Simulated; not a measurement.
# Converging the field response of a Li2Se (111) film

Aim: a convergence study of the equivalent conductor thickness of a Li2Se (111) film, with the cost of each setting.

Main program and level: unnamed code; plane-wave DFT, PBE, built-in PAW, in the first sound run; inputs show where later runs differ.

### 1. Set-up

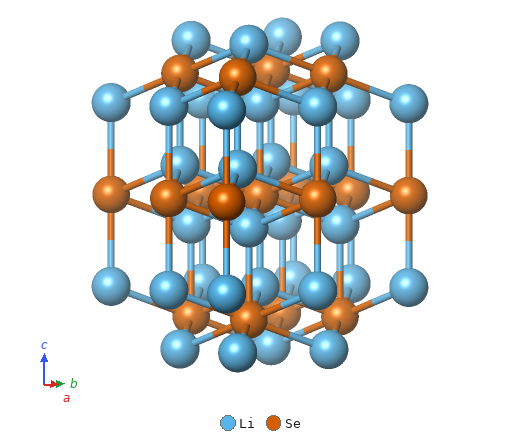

Start, viewed from the side, with the c axis up; lithium blue, selenium orange. 2×2×1 cells are drawn. Some periodic images of atoms are drawn too.

The cell holds 9 atoms: 6 Li and 3 Se. Its edges and angles: a = 4.243 Å, b = 4.243 Å, c = 26.660 Å, α = 90.0°, β = 90.0°, γ = 120.0°. It derives from Li2Se (antifluorite Li2Se). Vacuum lies along c.

### 2. Single point, setting first choice

The first choice: the default cutoff of 420 eV, a 6×6×1 mesh, 18 Å of vacuum, 0.1 V/Å and a tight threshold. Each later run changes one input against this one; other functionals and files bring their own cutoffs.

The input, input.yaml:

```yaml
crystal:
  lattice:
    - [4.24264069, 0.0, 0.0]
    - [-2.12132034, 3.67423461, 0.0]
    - [0.0, 0.0, 26.6602540378]
  atoms:
    - { symbol: Li, position: [0.66666667, 0.33333333, 0.3375811794] }
    - { symbol: Se, position: [0.33333333, 0.66666667, 0.3700649435] }
    - { symbol: Li, position: [0.0, 0.0, 0.4025487076] }
    - { symbol: Li, position: [0.33333333, 0.66666667, 0.4675162359] }
    - { symbol: Se, position: [0.0, 0.0, 0.5] }
    - { symbol: Li, position: [0.66666667, 0.33333333, 0.5324837641] }
    - { symbol: Li, position: [0.0, 0.0, 0.5974512924] }
    - { symbol: Se, position: [0.66666667, 0.33333333, 0.6299350565] }
    - { symbol: Li, position: [0.33333333, 0.66666667, 0.6624188206] }
kpoints:
  mp_grid: { grid: [6, 6, 1] }
hamiltonian:
  xc: pbe
scf:
  occupations: { method: fixed }
  convergence: { dr2_threshold: 1.0e-10 }
efield:
  axis: 3
  dipole_correction: true
  ramp_position: 0.97
  ramp_width: 0.06
  amplitude: 0.1
output:
  write_potential: true
  write_density: true
  volumetric_format: npy
```

The run is started by

```sh
$ dft run input.yaml --threads 2 --pin off --max-ram 3072MiB --backend cpu --events-out ev --progress --plain --runs-dir out
```

Numbers of over 12 decimals in the logs are rounded to 6 here.

The program printed:

```text
Engine: dft, aarch64-unknown-linux-gnu
Pseudopotentials: kind: paw
Pseudopotential: Li, paw, valence charge 3, recommended cutoff 420 eV (normal), Li.paw
Pseudopotential: Se, paw, valence charge 16, recommended cutoff 420 eV (normal), Se.paw
Functional definition: PBE
  parameter kappa = 0.804
  parameter beta = 0.066725
  exchange = pbe_x(kappa = kappa, mu = beta*pi^2/3)
  correlation = pbe_c(beta = beta)
Crystal: 9 atoms, lattice volume = 415.592 Å³
Basis set: ecut = 420 eV, 8087 PW (Γ)
Bands: 42, of which v1, the nominal top of the filled ones, is band 33 counted from 1 (32 counted from 0)
Symmetry: 6 space group operations
k-points: 7 of 36 (time reversal used)
Non-local potential: Li, projectors of the file, l = 0: 3, l = 1: 2, l = 2: 1
Non-local potential: Se, projectors of the file, l = 0: 2, l = 1: 2, l = 2: 3, l = 3: 1
PAW form: soft (Blöchl's): semilocal exchange-correlation on the pseudo side does not see the compensation charge
PAW one-centre angular grid: Li, 110 points (default); XC on 64 Gauss nodes
PAW one-centre angular grid: Se, 590 points (default); XC on 64 Gauss nodes
Initial density: superposition of atomic densities (neutral atoms: chi_scale 0, normalization atom, screened)
Initial wavefunctions: pseudopotential atomic-orbital guess
Functional: x = pbe(κ = 0.804, μ = 0.219515), c = pbe(β = 0.066725)
SCF iter   1: F=—  HF=-17647.824364 eV  |F-HF|=—  |Δ(HF+E_count)|=         —  Δρ=1.80e-2  dr2=5.13e0  ethr=3.10e-3  p=0.097 e·Å  D=4.20e-2 V/Å  ΔV_dip=-1.12 eV  dr2_dipole=1.52e-3  V_vac-E_F(+/−)=9.80/8.48 eV  ⟨swp⟩=5.7  Hψ=1070  notcnv=0  defer=45
efield: sawtooth ramp at fractional position 0.9700 (set: `efield.ramp_position`, or a place that a band, a saddle search or an elastic batch's reference lends), width 0.0600; the density the first Hamiltonian is built on has a dipole p = 0.097 e·Å; the dipole correction subtracts the counter field D = 4.20e-2 V/Å, which shifts the + side's vacuum level by -1.12 eV against the − side's; the planar-averaged density in the ramp window peaks in size at 3.2e-6 e/Å³
preconditioner: auto → Resta (q_TF=auto, 2.008 Å⁻¹)  ε∞=1.8  [insulator: Δε(μ)=3.852 eV  Ē_g=10.205 eV  n_scr=70 (ndim 8)  ℏωp=8.9 eV  f_vac=0.539  ε∞_Penn≈1.8  vacuum switching on, ρ_ref=7.6e-3 e/Å³]
SCF iter   2: F=—  HF=-17646.239978 eV  |F-HF|=—  |Δ(HF+E_count)|=    1.58e0  Δρ=7.91e-3  dr2=5.83e-1  ethr=3.10e-3  p=0.070 e·Å  D=3.06e-2 V/Å  ΔV_dip=-0.82 eV  dr2_dipole=2.13e-4  V_vac-E_F(+/−)=6.15/4.53 eV  ⟨swp⟩=3.1  Hψ=479  notcnv=0  defer=45  κ⁻¹=1.0e0(r=1)
SCF iter   3: F=—  HF=-17646.139203 eV  |F-HF|=—  |Δ(HF+E_count)|=   1.01e-1  Δρ=4.03e-3  dr2=1.29e-1  ethr=8.83e-4  p=0.080 e·Å  D=3.49e-2 V/Å  ΔV_dip=-0.93 eV  dr2_dipole=6.98e-5  V_vac-E_F(+/−)=5.52/4.01 eV  ⟨swp⟩=2.6  Hψ=343  notcnv=0  defer=49  κ⁻¹=6.1e-2(r=2)
SCF iter   4: F=—  HF=-17646.155839 eV  |F-HF|=—  |Δ(HF+E_count)|=   1.66e-2  Δρ=1.53e-3  dr2=1.16e-2  ethr=1.95e-4  p=0.073 e·Å  D=3.20e-2 V/Å  ΔV_dip=-0.85 eV  dr2_dipole=4.85e-5  V_vac-E_F(+/−)=4.81/3.23 eV  ⟨swp⟩=2.6  Hψ=389  notcnv=0  defer=49  κ⁻¹=5.1e-3(r=3)
SCF iter   5: F=—  HF=-17646.165589 eV  |F-HF|=—  |Δ(HF+E_count)|=   9.75e-3  Δρ=3.50e-4  dr2=7.89e-4  ethr=1.76e-5  p=0.079 e·Å  D=3.44e-2 V/Å  ΔV_dip=-0.92 eV  dr2_dipole=2.70e-5  V_vac-E_F(+/−)=4.70/3.18 eV  ⟨swp⟩=2.9  Hψ=412  notcnv=0  defer=49  κ⁻¹=3.6e-4(r=4)
SCF iter   6: F=—  HF=-17646.166488 eV  |F-HF|=—  |Δ(HF+E_count)|=   8.99e-4  Δρ=1.36e-4  dr2=9.39e-5  ethr=1.20e-6  p=0.076 e·Å  D=3.29e-2 V/Å  ΔV_dip=-0.88 eV  dr2_dipole=7.09e-6  V_vac-E_F(+/−)=4.68/3.12 eV  ⟨swp⟩=2.9  Hψ=376  notcnv=0  defer=49  κ⁻¹=5.7e-5(r=5)
SCF iter   7: F=—  HF=-17646.166592 eV  |F-HF|=—  |Δ(HF+E_count)|=   1.04e-4  Δρ=5.72e-5  dr2=1.83e-5  ethr=1.42e-7  p=0.077 e·Å  D=3.35e-2 V/Å  ΔV_dip=-0.89 eV  dr2_dipole=7.79e-8  V_vac-E_F(+/−)=4.68/3.13 eV  ⟨swp⟩=2.1  Hψ=360  notcnv=0  defer=49  κ⁻¹=4.5e-6(r=6)
SCF iter   8: F=—  HF=-17646.166604 eV  |F-HF|=—  |Δ(HF+E_count)|=   1.18e-5  Δρ=1.35e-5  dr2=1.95e-6  ethr=2.77e-8  p=0.077 e·Å  D=3.34e-2 V/Å  ΔV_dip=-0.89 eV  dr2_dipole=1.70e-9  V_vac-E_F(+/−)=4.69/3.14 eV  ⟨swp⟩=2.0  Hψ=355  notcnv=0  defer=49  κ⁻¹=7.9e-7(r=7)
SCF iter   9: F=—  HF=-17646.166505 eV  |F-HF|=—  |Δ(HF+E_count)|=   9.86e-5  Δρ=5.73e-6  dr2=1.65e-7  ethr=2.96e-9  p=0.077 e·Å  D=3.34e-2 V/Å  ΔV_dip=-0.89 eV  dr2_dipole=6.84e-11  V_vac-E_F(+/−)=4.68/3.14 eV  ⟨swp⟩=2.0  Hψ=357  notcnv=0  defer=40  κ⁻¹=5.9e-8(r=8)
SCF iter  10: F=—  HF=-17646.166506 eV  |F-HF|=—  |Δ(HF+E_count)|=   3.94e-7  Δρ=1.58e-6  dr2=2.71e-8  ethr=2.49e-10  p=0.077 e·Å  D=3.34e-2 V/Å  ΔV_dip=-0.89 eV  dr2_dipole=1.50e-11  V_vac-E_F(+/−)=4.68/3.14 eV  ⟨swp⟩=2.0  Hψ=355  notcnv=0  defer=40  κ⁻¹=4.8e-8(r=8)
SCF iter  11: F=—  HF=-17646.166506 eV  |F-HF|=—  |Δ(HF+E_count)|=   1.64e-8  Δρ=5.11e-7  dr2=9.85e-10  ethr=4.11e-11  p=0.077 e·Å  D=3.34e-2 V/Å  ΔV_dip=-0.89 eV  dr2_dipole=2.17e-12  V_vac-E_F(+/−)=4.68/3.14 eV  ⟨swp⟩=2.0  Hψ=334  notcnv=0  defer=40  κ⁻¹=3.6e-8(r=8)
SCF iter  12: F=-17646.166506 eV  HF=-17646.166506 eV  |F-HF|=2.18e-10  |Δ(HF+E_count)|=   1.60e-9  Δρ=1.78e-7  dr2=9.83e-11  ethr=1.00e-12  p=0.077 e·Å  D=3.34e-2 V/Å  ΔV_dip=-0.89 eV  dr2_dipole=2.81e-14  V_vac-E_F(+/−)=4.68/3.14 eV  ⟨swp⟩=17.6  Hψ=1604  notcnv=0
SCF 1 converged in 12 iterations: F = -17646.166506 eV  dr2 = 9.83e-11
  greatest PAW one-centre occupation: 1.000 electrons in one spin orbital (limit 2), on the Se atom at site 4 (counted from 0), in its partial waves of l = 2
WARN: The output density's exchange-correlation potential varies sharply where the density is thin. Do not read a vacuum level from v_tot or v_xc, or from such a field of the output density. On a cell that repeats whose density bears no net charge and no dipole along the vacuum's axis use v_es (v_loc + v_h of the components); under efield.dipole_correction with no amplitude use v_es + v_field, which holds any externa [...]
SCF converged after 12 iterations
Stability not checked: this state was not tested for a lower state beside it, because the mixer in use, unlike msr1, does not test its closes by its own steps (another_mixer; see scf.mixing.algorithm and scf.lower_state_search)
Free energy (F): -17646.166506 eV
Harris-Foulkes:  -17646.166506 eV  (|F-HF|=2.18e-10)
Internal energy: -17646.166506 eV  (E = F + TS)
E sigma→0 (E₀):  -17646.166506 eV
Fermi energy:    -1.060474 eV
Dipole field:    D = 0.033435 V/Å  (p = 0.076791 e·Å, saw-weighted, corrected)
Work function:   not extracted (applied field tilts the vacuum); planar V_es + V_field profile in the machine report
Levels:          The Fermi level and band energies are counted from a zero that moves with the ramp; work functions are not
--- Per-component energies (eV) ---
  E_band       = -2063.780564
  E_kinetic    = 490.395135
  E_local      = -52923.061862  (includes V_loc(G=0)·N_el)
  E_nonlocal   = -1988.502926
  E_hartree    = 26078.250264
  E_xc         = -380.183733
  E_vxc        = -381.701167  (∫ρ·V_xc dr)
  E_paw        = -5859.134269  (= ΣΔE_a)
  E_vpaw       = 582.596358  (= ΣTr[D̂ρ^β])
  E_aug_tail   = -0.001498  (compensation charges beyond the density's cutoff)
  E_efield     = -0.006395  (sawtooth field / dipole correction)
  E_vefield    = -0.005112  (∫n·V_field dr)
  E_ewald      = 16936.078779
  E_smearing   = -0.000000  (= −TS)
  E_closure    = 0.000000  (closes the sum)
  Σ components = -17646.166506   (vs F -17646.166506, Δ=0.00e0)
--- Band table (eV; the first three rows and the last of 7) ---
  k-point 0: bands = [... 29 lower, -1.2748, -1.2748, -1.0605, -1.0605, 1.5547, 2.0194, 2.6302, 3.1810, ... 5 higher]
  k-point 1: bands = [... 29 lower, -1.7355, -1.4975, -1.4269, -1.2192, 1.8793, 2.3090, 2.9744, 3.5811, ... 5 higher]
  k-point 2: bands = [... 29 lower, -2.0741, -1.8727, -1.5371, -1.5278, 2.4682, 2.7975, 3.1630, 3.6659, ... 5 higher]
  k-point 6: bands = [... 29 lower, -2.6657, -2.1120, -1.9759, -1.8429, 3.4921, 3.6591, 3.9716, 4.5374, ... 5 higher]
```

The job ended after 8.8 s (2 threads of Arm Neoverse V1, shared host; peak memory 0.56 GiB; 17 s of CPU time).

Numbers from this step:

| Property | Result |
| --- | --- |
| gap on the k-mesh | 2.615 eV |
| dipole along the normal | 0.07679 e·Å |
| equivalent conductor thickness p/(ε₀AE) | 8.914 Å |

Running mean over 3.464 Å of the planar mean, with the applied field; the ramp of the sawtooth is left out. The electron's electrostatic potential energy less the highest filled level by z:

| z (Å) | electron's electrostatic potential energy less the highest filled level (eV) |
| --- | --- |
| 4 | 3.46 |
| 5 | 3.55 |
| 6 | 3.62 |
| 7 | 3.36 |
| 8 | 1.86 |
| 9 | 0.255 |
| 10 | -0.241 |
| 11 | -0.173 |
| 12 | -0.124 |
| 13 | -0.0889 |
| 14 | -0.0690 |
| 15 | -0.0651 |
| 16 | -0.0823 |
| 17 | -0.0639 |
| 18 | 1.01 |
| 19 | 2.73 |
| 20 | 4.01 |
| 21 | 4.25 |
| 22 | 4.36 |
| 23 | 4.47 |

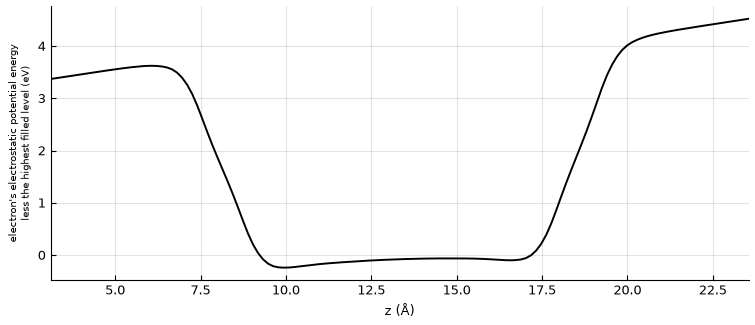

Electron's electrostatic potential energy less the highest filled level, plotted against z.

The dipole corresponds to a conductor 8.914 Å thick.

### 3. Run, box 26.7 Å

Edit input.yaml of step 2 so:

```diff
@@ -28,2 +28,4 @@
   amplitude: 0.1
+basis:
+  ecutwfc: "250 eV"
 output:
```

The program printed:

```text
Warning: basis.ecutwfc = 250 eV is below the records' recommended 420 eV, and the density's cutoff is lower with it unless basis.ecutrho_ratio is high enough to keep the records' density cutoff: compare with a run at a higher cutoff
[...]
Crystal: 9 atoms, lattice volume = 415.592 Å³
Basis set: ecut = 250 eV, 3801 PW (Γ)
[...]
k-point 0: bands = [... 29 lower, -1.2858, -1.2858, -1.0726, -1.0726, 1.5382, 2.0046, 2.5335, 3.1454, ... 5 higher]
  k-point 1: bands = [... 29 lower, -1.7458, -1.5077, -1.4373, -1.2308, 1.8631, 2.2976, 2.8694, 3.5573, ... 5 higher]
  k-point 2: bands = [... 29 lower, -2.0819, -1.8818, -1.5472, -1.5385, 2.4612, 2.7922, 3.1559, 3.6509, ... 5 higher]
  k-point 6: bands = [... 29 lower, -2.6721, -2.1218, -1.9843, -1.8507, 3.4959, 3.6644, 3.9757, 4.5379, ... 5 higher]
[key lines of the parts left out:]
SCF converged after 13 iterations
Free energy (F): -17644.792284 eV
Fermi energy:    -1.072601 eV
Dipole field:    D = 0.033402 V/Å  (p = 0.076714 e·Å, saw-weighted, corrected)
```

Run time: 4.1 s. Hardware: 2 threads; peak memory 0.4 GiB.

The dipole corresponds to a conductor 8.905 Å thick, -0.10 % from the first choice, at 0.46 times its CPU time.

### 4. Single point, box 26.7 Å

Edit input.yaml of step 3 so:

```diff
@@ -29,3 +29,3 @@
 basis:
-  ecutwfc: "250 eV"
+  ecutwfc: "330 eV"
 output:
```

The program printed:

```text
[...]
Crystal: 9 atoms, lattice volume = 415.592 Å³
Basis set: ecut = 330 eV, 5671 PW (Γ)
Bands: 42, of which v1, the nominal top of the filled ones, is band 33 counted from 1 (32 counted from 0)
Symmetry: 6 space group operations
k-points: 7 of 36 (time reversal used)
[...]
k-point 0: bands = [... 29 lower, -1.2751, -1.2751, -1.0609, -1.0609, 1.5553, 2.0201, 2.6261, 3.1794, ... 5 higher]
  k-point 1: bands = [... 29 lower, -1.7359, -1.4977, -1.4274, -1.2196, 1.8800, 2.3097, 2.9697, 3.5802, ... 5 higher]
  k-point 2: bands = [... 29 lower, -2.0743, -1.8729, -1.5376, -1.5282, 2.4686, 2.7979, 3.1635, 3.6660, ... 5 higher]
  k-point 6: bands = [... 29 lower, -2.6660, -2.1128, -1.9760, -1.8430, 3.4924, 3.6595, 3.9720, 4.5382, ... 5 higher]
[key lines of the parts left out:]
SCF converged after 12 iterations
Free energy (F): -17646.153830 eV
Fermi energy:    -1.060874 eV
Dipole field:    D = 0.033433 V/Å  (p = 0.076786 e·Å, saw-weighted, corrected)
```

It took 5.9 s on 2 threads; peak memory 0.47 GiB.

The dipole corresponds to a conductor 8.913 Å thick, -0.01 % from the first choice, at 0.68 times its CPU time.

### 5. Single point, box 26.7 Å (run 2)

Edit input.yaml of step 4 so:

```diff
@@ -29,3 +29,3 @@
 basis:
-  ecutwfc: "330 eV"
+  ecutwfc: "600 eV"
 output:
```

The program printed:

```text
[...]
Crystal: 9 atoms, lattice volume = 415.592 Å³
Basis set: ecut = 600 eV, 13877 PW (Γ)
Bands: 42, of which v1, the nominal top of the filled ones, is band 33 counted from 1 (32 counted from 0)
Symmetry: 6 space group operations
k-points: 7 of 36 (time reversal used)
[...]
k-point 0: bands = [... 29 lower, -1.2749, -1.2749, -1.0606, -1.0606, 1.5546, 2.0191, 2.6415, 3.1865, ... 5 higher]
  k-point 1: bands = [... 29 lower, -1.7356, -1.4975, -1.4271, -1.2193, 1.8792, 2.3087, 2.9877, 3.5838, ... 5 higher]
  k-point 2: bands = [... 29 lower, -2.0742, -1.8727, -1.5373, -1.5279, 2.4680, 2.7973, 3.1629, 3.6666, ... 5 higher]
  k-point 6: bands = [... 29 lower, -2.6658, -2.1123, -1.9759, -1.8430, 3.4918, 3.6589, 3.9713, 4.5374, ... 5 higher]
[key lines of the parts left out:]
SCF converged after 12 iterations
Free energy (F): -17646.168116 eV
Fermi energy:    -1.060567 eV
Dipole field:    D = 0.033435 V/Å  (p = 0.076791 e·Å, saw-weighted, corrected)
```

Elapsed: 14 s, on 2 threads; peak memory 0.82 GiB; 27 s of CPU time.

The dipole corresponds to a conductor 8.914 Å thick, -0.00 % from the first choice, at 1.6 times its CPU time.

### 6. Run, box 26.7 Å (run 2)

Edit input.yaml of step 5 so:

```diff
@@ -16,3 +16,3 @@
 kpoints:
-  mp_grid: { grid: [6, 6, 1] }
+  mp_grid: { grid: [1, 1, 1] }
 hamiltonian:
@@ -28,4 +28,2 @@
   amplitude: 0.1
-basis:
-  ecutwfc: "600 eV"
 output:
```

The program printed:

```text
[...]
Crystal: 9 atoms, lattice volume = 415.592 Å³
Basis set: ecut = 420 eV, 8087 PW (Γ)
Bands: 42, of which v1, the nominal top of the filled ones, is band 33 counted from 1 (32 counted from 0)
Symmetry: 6 space group operations
k-points: 1
[...]
Internal energy: -17634.987755 eV  (E = F + TS)
E sigma→0 (E₀):  -17634.987755 eV
Fermi energy:    -1.147656 eV
Dipole field:    D = 0.039140 V/Å  (p = 0.089894 e·Å, saw-weighted, corrected)
Work function:   not extracted (applied field tilts the vacuum); planar V_es + V_field profile in the machine report
[...]
--- Band table (eV) ---
  k-point 0: bands = [... 29 lower, -1.3148, -1.3148, -1.1477, -1.1477, 1.4815, 1.9360, 2.8143, 3.1993, ... 5 higher]
[key lines of the parts left out:]
SCF converged after 13 iterations
Free energy (F): -17634.987755 eV
```

Run time: 1.5 s. Hardware: 2 threads; peak memory 0.38 GiB.

The dipole corresponds to a conductor 10.435 Å thick, +17.06 % from the first choice, at 0.16 times its CPU time.

### 7. Single point, box 26.7 Å (run 3)

Edit input.yaml of step 6 so:

```diff
@@ -16,3 +16,3 @@
 kpoints:
-  mp_grid: { grid: [1, 1, 1] }
+  mp_grid: { grid: [2, 2, 1] }
 hamiltonian:
```

The program printed:

```text
[...]
Crystal: 9 atoms, lattice volume = 415.592 Å³
Basis set: ecut = 420 eV, 8087 PW (Γ)
Bands: 42, of which v1, the nominal top of the filled ones, is band 33 counted from 1 (32 counted from 0)
Symmetry: 6 space group operations
k-points: 2 of 4
[...]
Fermi energy:    -0.968617 eV
Dipole field:    D = 0.034225 V/Å  (p = 0.078604 e·Å, saw-weighted, corrected)
Work function:   not extracted (applied field tilts the vacuum); planar V_es + V_field profile in the machine report
[...]
--- Band table (eV) ---
  k-point 0: bands = [... 29 lower, -1.1756, -1.1756, -0.9686, -0.9686, 1.5754, 2.0354, 2.6476, 3.2281, ... 5 higher]
  k-point 1: bands = [... 29 lower, -1.9883, -1.9454, -1.5876, -1.5298, 2.2808, 3.0199, 3.6425, 3.9964, ... 5 higher]
[key lines of the parts left out:]
SCF converged after 13 iterations
Free energy (F): -17645.179908 eV
```

Wall time 2 s (2 threads); peak memory 0.49 GiB; 3.8 s of CPU time.

The dipole corresponds to a conductor 9.124 Å thick, +2.36 % from the first choice, at 0.22 times its CPU time.

### 8. Single point, box 26.7 Å (run 4)

Edit input.yaml of step 7 so:

```diff
@@ -16,3 +16,3 @@
 kpoints:
-  mp_grid: { grid: [2, 2, 1] }
+  mp_grid: { grid: [3, 3, 1] }
 hamiltonian:
```

The program printed:

```text
[...]
Crystal: 9 atoms, lattice volume = 415.592 Å³
Basis set: ecut = 420 eV, 8087 PW (Γ)
Bands: 42, of which v1, the nominal top of the filled ones, is band 33 counted from 1 (32 counted from 0)
Symmetry: 6 space group operations
k-points: 3 of 9 (time reversal used)
[...]
--- Band table (eV) ---
  k-point 0: bands = [... 29 lower, -1.2568, -1.2568, -1.0422, -1.0422, 1.5582, 2.0227, 2.6334, 3.1896, ... 5 higher]
  k-point 1: bands = [... 29 lower, -2.0589, -1.8563, -1.5202, -1.5108, 2.4724, 2.8016, 3.1681, 3.6730, ... 5 higher]
  k-point 2: bands = [... 29 lower, -2.6511, -2.0960, -1.9597, -1.8276, 3.4960, 3.6630, 3.9769, 4.5431, ... 5 higher]
[key lines of the parts left out:]
SCF converged after 13 iterations
Free energy (F): -17646.049846 eV
Fermi energy:    -1.042151 eV
Dipole field:    D = 0.033513 V/Å  (p = 0.076970 e·Å, saw-weighted, corrected)
```

Run time: 4.3 s. Hardware: 2 threads; peak memory 0.5 GiB.

The dipole corresponds to a conductor 8.935 Å thick, +0.23 % from the first choice, at 0.49 times its CPU time.

### 9. Single point, box 26.7 Å (run 5)

Edit input.yaml of step 8 so:

```diff
@@ -16,3 +16,3 @@
 kpoints:
-  mp_grid: { grid: [3, 3, 1] }
+  mp_grid: { grid: [12, 12, 1] }
 hamiltonian:
```

The program printed:

```text
[...]
Crystal: 9 atoms, lattice volume = 415.592 Å³
Basis set: ecut = 420 eV, 8087 PW (Γ)
Bands: 42, of which v1, the nominal top of the filled ones, is band 33 counted from 1 (32 counted from 0)
Symmetry: 6 space group operations
k-points: 19 of 144 (time reversal used)
[...]
k-point 0: bands = [... 29 lower, -1.2752, -1.2752, -1.0608, -1.0608, 1.5546, 2.0192, 2.6301, 3.1809, ... 5 higher]
  k-point 1: bands = [... 29 lower, -1.3787, -1.3376, -1.2695, -1.1024, 1.6519, 2.1018, 2.7261, 3.3227, ... 5 higher]
  k-point 2: bands = [... 29 lower, -1.7359, -1.4979, -1.4272, -1.2196, 1.8792, 2.3089, 2.9744, 3.5809, ... 5 higher]
  k-point 18: bands = [... 29 lower, -2.6660, -2.1123, -1.9762, -1.8432, 3.4920, 3.6589, 3.9714, 4.5373, ... 5 higher]
[key lines of the parts left out:]
SCF converged after 13 iterations
Free energy (F): -17646.167242 eV
Fermi energy:    -1.060849 eV
Dipole field:    D = 0.033438 V/Å  (p = 0.076797 e·Å, saw-weighted, corrected)
```

Run time: 25 s. Hardware: 2 threads; peak memory 0.71 GiB; 49 s of CPU time.

The dipole corresponds to a conductor 8.915 Å thick, +0.01 % from the first choice, at 2.9 times its CPU time.

(Continued in part 2 of 3.)

[Logs are printed without paths, hosts, clocks, repeated set-up lines and the standing remarks that a program may print on its own settings, such as how far it seeks lower states.]

[Hosts, paths, dates, database ids (printed as entryN), source tags and the programs' standing remarks are cut or masked in the printed files.]

[Maps of the electrostatic potential energy from the program leave out the sawtooth potential of an applied field or a dipole correction, so their vacuum need not be flat; planar profiles and work functions include it.]
